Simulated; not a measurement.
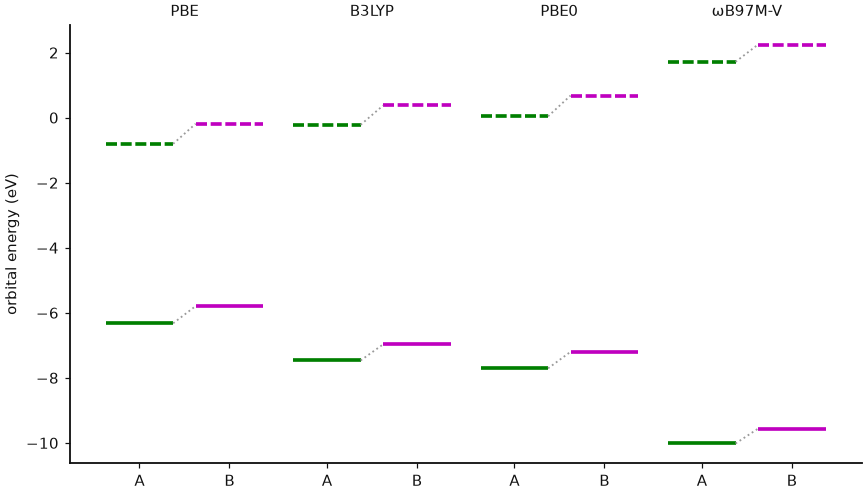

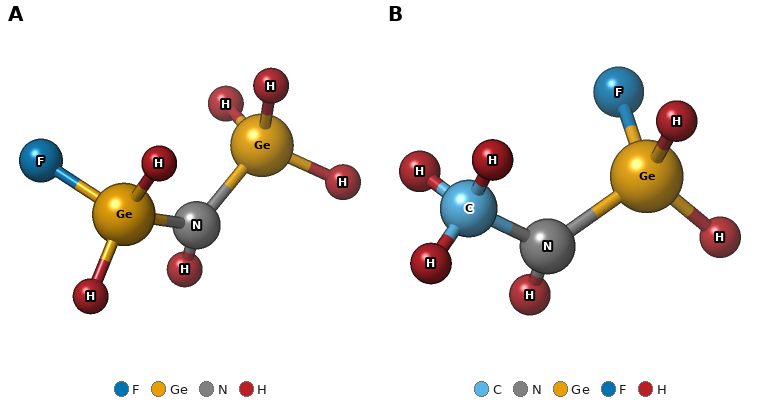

One change: A, Ge₂NH₆F (SMILES [F][GeH2][NH][GeH3]), becomes B, CH₆FGeN (SMILES C[NH][GeH2][F]). GeH₃ on N is replaced by CH₃. HOMO (solid) and LUMO (dashed) computed in def2-TZVPP at PBE0-D4/def2-TZVP geometries, both minima by their frequencies, gas phase. Empty levels above zero depend strongly on the basis.

What does the change do to HOMO and LUMO?

PBE: the HOMO rises by 0.53 eV, the LUMO rises by 0.62 eV, and the separation goes from 5.52 to 5.61 eV. B3LYP: the HOMO rises by 0.49 eV, the LUMO rises by 0.59 eV, and the separation goes from 7.24 to 7.35 eV. PBE0: the HOMO rises by 0.51 eV, the LUMO rises by 0.64 eV, and the separation goes from 7.75 to 7.88 eV. ωB97M-V: the HOMO rises by 0.46 eV, the LUMO rises by 0.53 eV, and the separation goes from 11.73 to 11.81 eV.

Do the functionals agree on the effect?

They agree on the direction for both levels; the HOMO shift lies between 0.46 and 0.53 eV and the LUMO shift between 0.53 and 0.64 eV, while the separations themselves differ by up to 6.2 eV between functionals.

Known limits of this run: one conformer of each flexible molecule.
